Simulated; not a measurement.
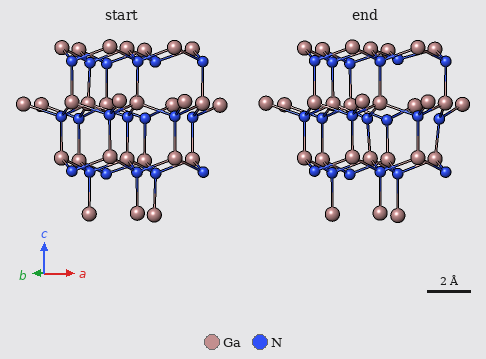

The structure of a defect cell of composition Ga₄₇N₄₈ (cell charge −2) before (left) and after (right) a relaxation, at one scale.

The picture is a ball-and-stick view of the atoms within 5.0 Å of the atom that moves most (axes of the cell of the calculation (origin shifted)), seen from a free direction.

These are results of an electronic-structure code, DFT, PBEsol, PAW, plane waves, not measurements. Set-up: plane-wave cutoff 420 eV; k-point mesh 1 × 1 × 1; mesh shifted by (0.25, 0.25, 0.25); collinear spin; atoms relaxed in a fixed cell; force threshold 0.03 eV/Å; at most 80 steps.

### Summarise the run.

Over 4 geometry steps the energy falls by 2.097 eV per cell of the calculation. The largest force component goes from 2.1 to 0.03 eV/Å. The atom that moves furthest is an N atom (0.22 Å along [−2 −1 −1]). Largest moves by element: N 0.22 Å, Ga 0.09 Å. The lattice vectors keep their values. Near-neighbour distances that change, for instance: Ga–N 2.019 → 1.866 Å, Ga–N 1.993 → 1.864 Å, Ga–N 1.962 → 1.859 Å, Ga–N 1.975 → 1.879 Å. Among the angles between lasting bonds that change: Ga–N–Ga 106.6° → 114.7°, N–Ga–N 105.4° → 113.3°, N–Ga–N 108.8° → 116.5°.

Limits of the set-up: the cell is charged, on a uniform background, and energies carry no finite-size correction.

Cost: the PBEsol relaxation behind this (95 atoms in its input) took 15 s of wall time on one NVIDIA GB300 GPU, with 8 threads of Arm Neoverse V2. The host was shared, so the time is rough. The program was a development build.
